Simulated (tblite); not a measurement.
## Run report: C5H9ClSSi2, frequency calculation

The run: frequency calculation of C5H9ClSSi2. Method and program: GFN2-xTB harmonic vibrations, gas phase (tblite 0.8.0).

It belongs to a series of runs on one base structure; here: H on C replaced by CH2SiH3.

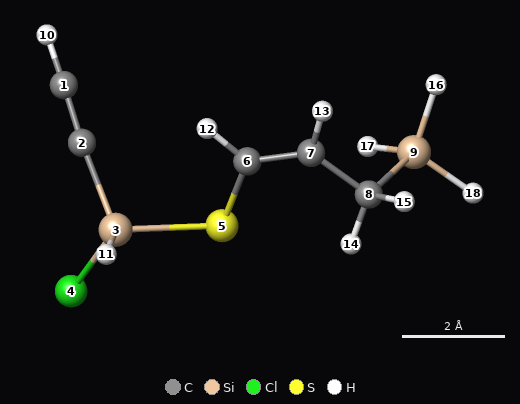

Figure 1. The structure as given in the input (ball-and-stick view, seen on its broad side; atoms are numbered from 1 in the order of the input). Bond lengths as drawn: Cl–Si 2.01 Å, C–C 1.20 to 1.48 Å, C–H 1.05 to 1.09 Å, C–S 1.77 Å, C–Si 1.85 to 1.91 Å, H–Si 1.46 to 1.47 Å and S–Si 2.16 Å.

### Key numbers

- outcome: converged
- total energy: −721.3834 eV
- zero-point energy: 71.3620 kcal/mol
- hardware: 1 CPU thread, shared host
- wall time: 0.98 s
- peak memory: 0.17 GiB

### Input file
```
{"job": {"kind": "ir", "xc": "GFN2-xTB", "basis": "xTB"}, "charge": 0, "multiplicity": 1}
C      3.587106    -1.419409    -1.434335
C      3.334030    -0.414567    -0.823795
Si     2.824935     1.108878     0.093477
Cl     3.584686     2.753229    -0.778571
S      0.675002     1.236334    -0.003787
C      0.250539    -0.377848     0.585818
C     -0.948388    -0.674205     1.070517
C     -2.084024     0.268965     1.181947
Si    -3.244306     0.100583    -0.328871
H      3.830423    -2.294123    -1.966873
H      3.245186     1.003034     1.485228
H      1.036480    -1.109138     0.491932
H     -1.134146    -1.695174     1.378565
H     -1.708732     1.291649     1.225168
H     -2.642598     0.071573     2.097065
H     -3.712438    -1.286128    -0.407023
H     -2.516003     0.448844    -1.544886
H     -4.386510     0.993820    -0.127512
```

The first line tells a small driver script what to run in tblite; the rest is the geometry in Å.

Command:
```bash
OMP_NUM_THREADS=1 python <driver script> task.json out
```

### Output
```
mode    cm-1     km/mol
  1      13.4      0.38
  2      28.1      0.26
  3      40.6      0.39
  4      68.3      0.22
  5      91.9      0.41
  6     106.4      0.36
  7     125.4      3.11
  8     147.9      1.59
  9     197.9      0.71
 10     207.6      0.25
 11     274.0     22.05
 12     292.0     24.36
 13     406.4      2.19
 14     457.6     47.81
 15     504.4     15.69
 16     521.5    106.75
 17     537.2     79.44
 18     559.8     32.68
 19     621.2    214.08
 20     632.0    182.07
 21     683.2     36.37
 22     685.9    112.01
 23     688.3     52.51
 24     702.7    167.54
 25     745.2      5.16
 26     766.0    139.53
 27     779.1    196.80
 28     787.3    200.23
 29     789.8    252.75
 30     822.1     77.69
 31     873.5      8.63
 32    1041.6     28.56
 33    1124.7      9.05
 34    1196.6     59.50
 35    1233.4      4.77
 36    1298.4     78.23
 37    1454.3      2.28
 38    1665.0     18.73
 39    2202.7     47.24
 40    2249.0    316.17
 41    2262.9    328.70
 42    2276.3    176.30
 43    2303.2    255.23
 44    2981.7     48.92
 45    2989.5     16.81
 46    3045.8     31.86
 47    3082.1     18.44
 48    3354.6      0.10
```

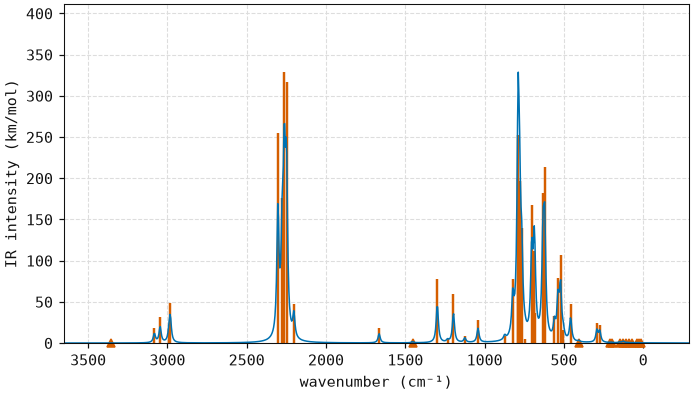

Figure 2. Harmonic infrared spectrum, unscaled: sticks (degenerate modes added up, dark ones marked on the axis) with a Lorentzian envelope of 16 cm⁻¹ full width, scaled to the tallest stick. 48 modes from 13 to 3355 cm⁻¹, none imaginary. The strongest line is at 2263 cm⁻¹ (329 km/mol).

Hardware used: one thread of Arm Neoverse V2. The machine was shared with other jobs.
